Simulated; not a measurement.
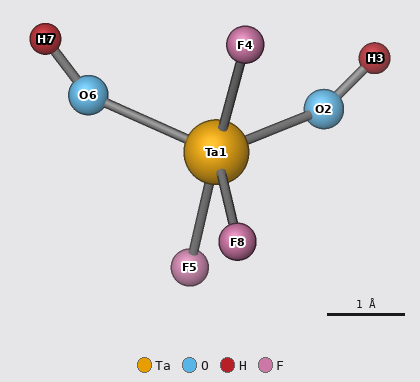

Fig. 1: The starting structure (ball-and-stick view, seen at a tilt; atoms are numbered from 1 in the order of the input). Sticks mark near contacts.

## TaH2O2F3: molecular dynamics (part 1 of 3)

- system: TaH2O2F3
- method: RHF/def2-SVP

It belongs to a series of runs on one base structure; here: dynamics from the start. Figures and captions count atoms from 1; the log counts them from 0 in places.

Input file:
```yaml
crystal:
  periodic: [false, false, false]
  atoms:
    - { symbol: Ta, position_ang: [-0.052848, -0.09834, 0.014243] }
    - { symbol: O, position_ang: [1.810879, -0.080309, 0.115452] }
    - { symbol: H, position_ang: [2.54137, -0.09909, 0.713871] }
    - { symbol: F, position_ang: [-0.160159, -0.313041, 1.902052] }
    - { symbol: F, position_ang: [-0.039032, -0.039484, -1.869854] }
    - { symbol: O, position_ang: [-0.907807, 1.555536, 0.146875] }
    - { symbol: H, position_ang: [-1.25818, 2.185651, 0.756998] }
    - { symbol: F, position_ang: [-1.018023, -1.700024, -0.105938] }
basis:
  gaussian: { orbitals: def2-SVP }
hamiltonian:
  xc: hf
md:
  timestep: 0.25
  n_steps: 250
  ensemble: nvt_langevin
  temperature: 1500.0
  initial_velocities: maxwell_boltzmann
  seed: 417950
  friction: 0.02
```

Hardware: 2 threads of Arm Neoverse V2, 24 GiB of memory available, shared host.

Launched with:
```bash
dft run input.yaml --threads 2 --pin off --max-ram 3072MiB --backend cpu --events-out ev --progress --plain --runs-dir out
```

Log:
```
Engine: dft, aarch64-unknown-linux-gnu
Functional definition: HF
  exchange = exact_x
  correlation = 0
1152 factors; integrals over basis functions are off by at most 2.7e-4 eV
mean field evaluation 1: about -13747.9913 eV, gradient 6.9e1 eV
mean field evaluation 2: about -13748.1397 eV, gradient 6.9e1 eV
mean field evaluation 4: about -13756.2469 eV, gradient 2.9e0 eV
mean field evaluation 8: about -13756.3099 eV, gradient 2.4e-1 eV
mean field -13756.31010137 eV, -505.5350718635 hartree, gradient 8.5e-6 eV, S^2 0.000000; 0 other end points of the search recorded, 0 dependent functions left out
the calculation of the forces begins
reference -13756.31010137 eV, -505.5350718635 hartree; 29, 29 occupied and 83, 83 virtual orbitals, 1152 factors
md step     0: t =     0.00 fs  T =  1312.5 K  F+E_penalty+E_count = -13756.31010137 eV  E_kin = 1.357230 eV  (41 SCF iters)
these checks for a lower state are left out or cut short: starts, cluster_reference, orbital_swaps, neighbouring_geometries, increment
1152 factors; integrals over basis functions are off by at most 2.7e-4 eV
mean field evaluation 16: about -13755.9907 eV, gradient 4.7e0 eV
mean field -13756.30746447 eV, -505.5349749591 hartree, gradient 1.7e-5 eV, S^2 0.000000; 0 other end points of the search recorded, 0 dependent functions left out
the calculation of the forces begins
reference -13756.30746447 eV, -505.5349749591 hartree; 29, 29 occupied and 83, 83 virtual orbitals, 1152 factors
md step     1: t =     0.25 fs  T =  1386.0 K  F+E_penalty+E_count = -13756.30746447 eV  E_kin = 1.433232 eV  (39 SCF iters)
[... from here on the SCF iterations and repeated set-up lines of each step are left out, up to the last step ...]
md step     2: t =     0.50 fs  T =  1287.6 K  F+E_penalty+E_count = -13756.30056067 eV  E_kin = 1.331488 eV  (40 SCF iters)
md step     3: t =     0.75 fs  T =  1321.2 K  F+E_penalty+E_count = -13756.29069568 eV  E_kin = 1.366241 eV  (40 SCF iters)
md step     4: t =     1.00 fs  T =  1412.2 K  F+E_penalty+E_count = -13756.27770040 eV  E_kin = 1.460311 eV  (39 SCF iters)
md step     5: t =     1.25 fs  T =  1449.1 K  F+E_penalty+E_count = -13756.26244278 eV  E_kin = 1.498455 eV  (40 SCF iters)
md step     6: t =     1.50 fs  T =  1446.2 K  F+E_penalty+E_count = -13756.24797585 eV  E_kin = 1.495443 eV  (40 SCF iters)
md step     7: t =     1.75 fs  T =  1481.7 K  F+E_penalty+E_count = -13756.23667605 eV  E_kin = 1.532244 eV  (40 SCF iters)
md step     8: t =     2.00 fs  T =  1426.4 K  F+E_penalty+E_count = -13756.22896803 eV  E_kin = 1.474975 eV  (41 SCF iters)
md step     9: t =     2.25 fs  T =  1498.8 K  F+E_penalty+E_count = -13756.22221191 eV  E_kin = 1.549915 eV  (40 SCF iters)
md step    10: t =     2.50 fs  T =  1547.7 K  F+E_penalty+E_count = -13756.21336460 eV  E_kin = 1.600466 eV  (38 SCF iters)
md step    11: t =     2.75 fs  T =  1518.0 K  F+E_penalty+E_count = -13756.20360931 eV  E_kin = 1.569743 eV  (39 SCF iters)
md step    12: t =     3.00 fs  T =  1517.7 K  F+E_penalty+E_count = -13756.19573266 eV  E_kin = 1.569432 eV  (39 SCF iters)
md step    13: t =     3.25 fs  T =  1493.1 K  F+E_penalty+E_count = -13756.18884617 eV  E_kin = 1.543971 eV  (39 SCF iters)
md step    14: t =     3.50 fs  T =  1452.8 K  F+E_penalty+E_count = -13756.18191279 eV  E_kin = 1.502281 eV  (40 SCF iters)
md step    15: t =     3.75 fs  T =  1515.9 K  F+E_penalty+E_count = -13756.17646161 eV  E_kin = 1.567578 eV  (40 SCF iters)
md step    16: t =     4.00 fs  T =  1484.9 K  F+E_penalty+E_count = -13756.17064187 eV  E_kin = 1.535548 eV  (40 SCF iters)
md step    17: t =     4.25 fs  T =  1411.9 K  F+E_penalty+E_count = -13756.16206354 eV  E_kin = 1.459968 eV  (40 SCF iters)
md step    18: t =     4.50 fs  T =  1364.2 K  F+E_penalty+E_count = -13756.15157299 eV  E_kin = 1.410681 eV  (39 SCF iters)
md step    19: t =     4.75 fs  T =  1372.7 K  F+E_penalty+E_count = -13756.14098443 eV  E_kin = 1.419504 eV  (40 SCF iters)
md step    20: t =     5.00 fs  T =  1291.8 K  F+E_penalty+E_count = -13756.13008346 eV  E_kin = 1.335779 eV  (67 SCF iters)
md step    21: t =     5.25 fs  T =  1251.2 K  F+E_penalty+E_count = -13756.11754168 eV  E_kin = 1.293859 eV  (40 SCF iters)
md step    22: t =     5.50 fs  T =  1307.5 K  F+E_penalty+E_count = -13756.10269947 eV  E_kin = 1.352052 eV  (40 SCF iters)
md step    23: t =     5.75 fs  T =  1234.6 K  F+E_penalty+E_count = -13756.08823942 eV  E_kin = 1.276658 eV  (39 SCF iters)
md step    24: t =     6.00 fs  T =  1341.7 K  F+E_penalty+E_count = -13756.07443361 eV  E_kin = 1.387420 eV  (40 SCF iters)
md step    25: t =     6.25 fs  T =  1297.3 K  F+E_penalty+E_count = -13756.06189250 eV  E_kin = 1.341466 eV  (39 SCF iters)
md step    26: t =     6.50 fs  T =  1344.0 K  F+E_penalty+E_count = -13756.05324798 eV  E_kin = 1.389835 eV  (38 SCF iters)
md step    27: t =     6.75 fs  T =  1340.7 K  F+E_penalty+E_count = -13756.04909707 eV  E_kin = 1.386427 eV  (38 SCF iters)
md step    28: t =     7.00 fs  T =  1339.2 K  F+E_penalty+E_count = -13756.04887628 eV  E_kin = 1.384848 eV  (39 SCF iters)
md step    29: t =     7.25 fs  T =  1327.6 K  F+E_penalty+E_count = -13756.05100330 eV  E_kin = 1.372847 eV  (39 SCF iters)
md step    30: t =     7.50 fs  T =  1246.4 K  F+E_penalty+E_count = -13756.05340277 eV  E_kin = 1.288854 eV  (39 SCF iters)
md step    31: t =     7.75 fs  T =  1216.4 K  F+E_penalty+E_count = -13756.05483698 eV  E_kin = 1.257902 eV  (40 SCF iters)
md step    32: t =     8.00 fs  T =  1290.3 K  F+E_penalty+E_count = -13756.05372255 eV  E_kin = 1.334228 eV  (39 SCF iters)
md step    33: t =     8.25 fs  T =  1247.2 K  F+E_penalty+E_count = -13756.04858866 eV  E_kin = 1.289710 eV  (38 SCF iters)
md step    34: t =     8.50 fs  T =  1251.5 K  F+E_penalty+E_count = -13756.03743100 eV  E_kin = 1.294157 eV  (39 SCF iters)
md step    35: t =     8.75 fs  T =  1242.7 K  F+E_penalty+E_count = -13756.01962376 eV  E_kin = 1.285020 eV  (38 SCF iters)
md step    36: t =     9.00 fs  T =  1269.7 K  F+E_penalty+E_count = -13755.99779342 eV  E_kin = 1.312995 eV  (39 SCF iters)
md step    37: t =     9.25 fs  T =  1317.3 K  F+E_penalty+E_count = -13755.97466250 eV  E_kin = 1.362244 eV  (39 SCF iters)
md step    38: t =     9.50 fs  T =  1239.2 K  F+E_penalty+E_count = -13755.95247689 eV  E_kin = 1.281480 eV  (39 SCF iters)
md step    39: t =     9.75 fs  T =  1221.2 K  F+E_penalty+E_count = -13755.93365308 eV  E_kin = 1.262846 eV  (39 SCF iters)
md step    40: t =    10.00 fs  T =  1185.2 K  F+E_penalty+E_count = -13755.92140337 eV  E_kin = 1.225583 eV  (39 SCF iters)
md step    41: t =    10.25 fs  T =  1215.2 K  F+E_penalty+E_count = -13755.91773492 eV  E_kin = 1.256632 eV  (39 SCF iters)
md step    42: t =    10.50 fs  T =  1189.8 K  F+E_penalty+E_count = -13755.91892114 eV  E_kin = 1.230322 eV  (39 SCF iters)
md step    43: t =    10.75 fs  T =  1242.2 K  F+E_penalty+E_count = -13755.92579050 eV  E_kin = 1.284584 eV  (39 SCF iters)
md step    44: t =    11.00 fs  T =  1219.3 K  F+E_penalty+E_count = -13755.93746257 eV  E_kin = 1.260849 eV  (40 SCF iters)
md step    45: t =    11.25 fs  T =  1312.2 K  F+E_penalty+E_count = -13755.95038055 eV  E_kin = 1.356870 eV  (40 SCF iters)
md step    46: t =    11.50 fs  T =  1253.9 K  F+E_penalty+E_count = -13755.96052650 eV  E_kin = 1.296656 eV  (40 SCF iters)
md step    47: t =    11.75 fs  T =  1274.0 K  F+E_penalty+E_count = -13755.96393564 eV  E_kin = 1.317378 eV  (40 SCF iters)
md step    48: t =    12.00 fs  T =  1241.8 K  F+E_penalty+E_count = -13755.96063210 eV  E_kin = 1.284142 eV  (40 SCF iters)
md step    49: t =    12.25 fs  T =  1217.1 K  F+E_penalty+E_count = -13755.95247602 eV  E_kin = 1.258596 eV  (40 SCF iters)
md step    50: t =    12.50 fs  T =  1286.3 K  F+E_penalty+E_count = -13755.93879256 eV  E_kin = 1.330104 eV  (40 SCF iters)
md step    51: t =    12.75 fs  T =  1348.8 K  F+E_penalty+E_count = -13755.91888153 eV  E_kin = 1.394782 eV  (40 SCF iters)
md step    52: t =    13.00 fs  T =  1249.2 K  F+E_penalty+E_count = -13755.89732741 eV  E_kin = 1.291769 eV  (40 SCF iters)
md step    53: t =    13.25 fs  T =  1137.6 K  F+E_penalty+E_count = -13755.87706384 eV  E_kin = 1.176399 eV  (40 SCF iters)
md step    54: t =    13.50 fs  T =  1170.0 K  F+E_penalty+E_count = -13755.85961877 eV  E_kin = 1.209871 eV  (40 SCF iters)
md step    55: t =    13.75 fs  T =  1121.9 K  F+E_penalty+E_count = -13755.84756345 eV  E_kin = 1.160145 eV  (68 SCF iters)
md step    56: t =    14.00 fs  T =  1079.3 K  F+E_penalty+E_count = -13755.83865484 eV  E_kin = 1.116057 eV  (40 SCF iters)
md step    57: t =    14.25 fs  T =  1067.2 K  F+E_penalty+E_count = -13755.83269443 eV  E_kin = 1.103612 eV  (40 SCF iters)
md step    58: t =    14.50 fs  T =  1091.6 K  F+E_penalty+E_count = -13755.82996514 eV  E_kin = 1.128774 eV  (40 SCF iters)
md step    59: t =    14.75 fs  T =  1065.6 K  F+E_penalty+E_count = -13755.83198168 eV  E_kin = 1.101872 eV  (40 SCF iters)
md step    60: t =    15.00 fs  T =  1105.3 K  F+E_penalty+E_count = -13755.83685318 eV  E_kin = 1.142933 eV  (40 SCF iters)
md step    61: t =    15.25 fs  T =  1067.6 K  F+E_penalty+E_count = -13755.83887228 eV  E_kin = 1.104027 eV  (40 SCF iters)
md step    62: t =    15.50 fs  T =  1043.6 K  F+E_penalty+E_count = -13755.83785345 eV  E_kin = 1.079167 eV  (40 SCF iters)
md step    63: t =    15.75 fs  T =  1074.7 K  F+E_penalty+E_count = -13755.83087748 eV  E_kin = 1.111298 eV  (40 SCF iters)
md step    64: t =    16.00 fs  T =  1027.3 K  F+E_penalty+E_count = -13755.81389732 eV  E_kin = 1.062265 eV  (40 SCF iters)
md step    65: t =    16.25 fs  T =  1000.0 K  F+E_penalty+E_count = -13755.78894430 eV  E_kin = 1.034100 eV  (40 SCF iters)
md step    66: t =    16.50 fs  T =  1022.4 K  F+E_penalty+E_count = -13755.75856275 eV  E_kin = 1.057205 eV  (40 SCF iters)
md step    67: t =    16.75 fs  T =   989.3 K  F+E_penalty+E_count = -13755.72407735 eV  E_kin = 1.022970 eV  (40 SCF iters)
md step    68: t =    17.00 fs  T =   934.4 K  F+E_penalty+E_count = -13755.68777507 eV  E_kin = 0.966286 eV  (40 SCF iters)
md step    69: t =    17.25 fs  T =   934.1 K  F+E_penalty+E_count = -13755.65199971 eV  E_kin = 0.965902 eV  (40 SCF iters)
md step    70: t =    17.50 fs  T =   850.5 K  F+E_penalty+E_count = -13755.61855418 eV  E_kin = 0.879537 eV  (40 SCF iters)
md step    71: t =    17.75 fs  T =   867.6 K  F+E_penalty+E_count = -13755.59028015 eV  E_kin = 0.897184 eV  (40 SCF iters)
md step    72: t =    18.00 fs  T =   789.5 K  F+E_penalty+E_count = -13755.57120537 eV  E_kin = 0.816411 eV  (40 SCF iters)
md step    73: t =    18.25 fs  T =   765.4 K  F+E_penalty+E_count = -13755.56150878 eV  E_kin = 0.791436 eV  (40 SCF iters)
md step    74: t =    18.50 fs  T =   776.8 K  F+E_penalty+E_count = -13755.55758655 eV  E_kin = 0.803270 eV  (40 SCF iters)
md step    75: t =    18.75 fs  T =   761.0 K  F+E_penalty+E_count = -13755.55656488 eV  E_kin = 0.786962 eV  (40 SCF iters)
md step    76: t =    19.00 fs  T =   769.8 K  F+E_penalty+E_count = -13755.55790737 eV  E_kin = 0.796042 eV  (39 SCF iters)
md step    77: t =    19.25 fs  T =   710.7 K  F+E_penalty+E_count = -13755.55567008 eV  E_kin = 0.734883 eV  (39 SCF iters)
md step    78: t =    19.50 fs  T =   678.9 K  F+E_penalty+E_count = -13755.54772838 eV  E_kin = 0.701993 eV  (40 SCF iters)
md step    79: t =    19.75 fs  T =   622.7 K  F+E_penalty+E_count = -13755.53575093 eV  E_kin = 0.643914 eV  (40 SCF iters)
md step    80: t =    20.00 fs  T =   562.5 K  F+E_penalty+E_count = -13755.52145487 eV  E_kin = 0.581644 eV  (41 SCF iters)
md step    81: t =    20.25 fs  T =   548.0 K  F+E_penalty+E_count = -13755.50590986 eV  E_kin = 0.566663 eV  (41 SCF iters)
md step    82: t =    20.50 fs  T =   549.8 K  F+E_penalty+E_count = -13755.49082281 eV  E_kin = 0.568543 eV  (41 SCF iters)
md step    83: t =    20.75 fs  T =   529.1 K  F+E_penalty+E_count = -13755.47902654 eV  E_kin = 0.547142 eV  (41 SCF iters)
md step    84: t =    21.00 fs  T =   519.5 K  F+E_penalty+E_count = -13755.47242881 eV  E_kin = 0.537172 eV  (41 SCF iters)
md step    85: t =    21.25 fs  T =   558.3 K  F+E_penalty+E_count = -13755.46888894 eV  E_kin = 0.577352 eV  (41 SCF iters)
md step    86: t =    21.50 fs  T =   555.1 K  F+E_penalty+E_count = -13755.46665308 eV  E_kin = 0.573992 eV  (41 SCF iters)
md step    87: t =    21.75 fs  T =   545.7 K  F+E_penalty+E_count = -13755.46855288 eV  E_kin = 0.564329 eV  (41 SCF iters)
md step    88: t =    22.00 fs  T =   578.9 K  F+E_penalty+E_count = -13755.47801197 eV  E_kin = 0.598627 eV  (40 SCF iters)
md step    89: t =    22.25 fs  T =   664.4 K  F+E_penalty+E_count = -13755.49270994 eV  E_kin = 0.687017 eV  (68 SCF iters)
md step    90: t =    22.50 fs  T =   699.6 K  F+E_penalty+E_count = -13755.50938760 eV  E_kin = 0.723402 eV  (40 SCF iters)
md step    91: t =    22.75 fs  T =   760.3 K  F+E_penalty+E_count = -13755.52901223 eV  E_kin = 0.786163 eV  (40 SCF iters)
md step    92: t =    23.00 fs  T =   841.5 K  F+E_penalty+E_count = -13755.55238441 eV  E_kin = 0.870159 eV  (40 SCF iters)
md step    93: t =    23.25 fs  T =   854.2 K  F+E_penalty+E_count = -13755.57797085 eV  E_kin = 0.883280 eV  (40 SCF iters)
md step    94: t =    23.50 fs  T =   983.5 K  F+E_penalty+E_count = -13755.60400704 eV  E_kin = 1.016987 eV  (40 SCF iters)
md step    95: t =    23.75 fs  T =   990.7 K  F+E_penalty+E_count = -13755.62733232 eV  E_kin = 1.024451 eV  (40 SCF iters)
md step    96: t =    24.00 fs  T =  1049.2 K  F+E_penalty+E_count = -13755.64851361 eV  E_kin = 1.084961 eV  (40 SCF iters)
md step    97: t =    24.25 fs  T =  1017.9 K  F+E_penalty+E_count = -13755.66765569 eV  E_kin = 1.052539 eV  (40 SCF iters)
md step    98: t =    24.50 fs  T =  1041.2 K  F+E_penalty+E_count = -13755.68302820 eV  E_kin = 1.076688 eV  (40 SCF iters)
md step    99: t =    24.75 fs  T =   933.5 K  F+E_penalty+E_count = -13755.69490087 eV  E_kin = 0.965264 eV  (40 SCF iters)
md step   100: t =    25.00 fs  T =   940.2 K  F+E_penalty+E_count = -13755.70270011 eV  E_kin = 0.972245 eV  (40 SCF iters)
md step   101: t =    25.25 fs  T =  1038.3 K  F+E_penalty+E_count = -13755.70738069 eV  E_kin = 1.073681 eV  (40 SCF iters)
md step   102: t =    25.50 fs  T =  1056.1 K  F+E_penalty+E_count = -13755.71031838 eV  E_kin = 1.092113 eV  (40 SCF iters)
md step   103: t =    25.75 fs  T =  1049.7 K  F+E_penalty+E_count = -13755.71386668 eV  E_kin = 1.085517 eV  (40 SCF iters)
md step   104: t =    26.00 fs  T =  1066.9 K  F+E_penalty+E_count = -13755.71932833 eV  E_kin = 1.103266 eV  (40 SCF iters)
md step   105: t =    26.25 fs  T =  1066.9 K  F+E_penalty+E_count = -13755.73018496 eV  E_kin = 1.103217 eV  (40 SCF iters)
md step   106: t =    26.50 fs  T =  1099.4 K  F+E_penalty+E_count = -13755.75150811 eV  E_kin = 1.136852 eV  (40 SCF iters)
md step   107: t =    26.75 fs  T =  1114.9 K  F+E_penalty+E_count = -13755.78324409 eV  E_kin = 1.152933 eV  (39 SCF iters)
md step   108: t =    27.00 fs  T =  1163.5 K  F+E_penalty+E_count = -13755.81940366 eV  E_kin = 1.203160 eV  (40 SCF iters)
md step   109: t =    27.25 fs  T =  1143.0 K  F+E_penalty+E_count = -13755.85360666 eV  E_kin = 1.181959 eV  (40 SCF iters)
md step   110: t =    27.50 fs  T =  1181.2 K  F+E_penalty+E_count = -13755.88273273 eV  E_kin = 1.221482 eV  (40 SCF iters)
md step   111: t =    27.75 fs  T =  1126.0 K  F+E_penalty+E_count = -13755.90622562 eV  E_kin = 1.164381 eV  (40 SCF iters)
md step   112: t =    28.00 fs  T =  1074.6 K  F+E_penalty+E_count = -13755.92320110 eV  E_kin = 1.111262 eV  (40 SCF iters)
md step   113: t =    28.25 fs  T =  1028.9 K  F+E_penalty+E_count = -13755.93355866 eV  E_kin = 1.064012 eV  (40 SCF iters)
```

Run time: the run behind this (8 atoms in its input) took 5.8 min of wall time on 2 threads of Arm Neoverse V2. The machine was shared with other jobs. The program was a development build.
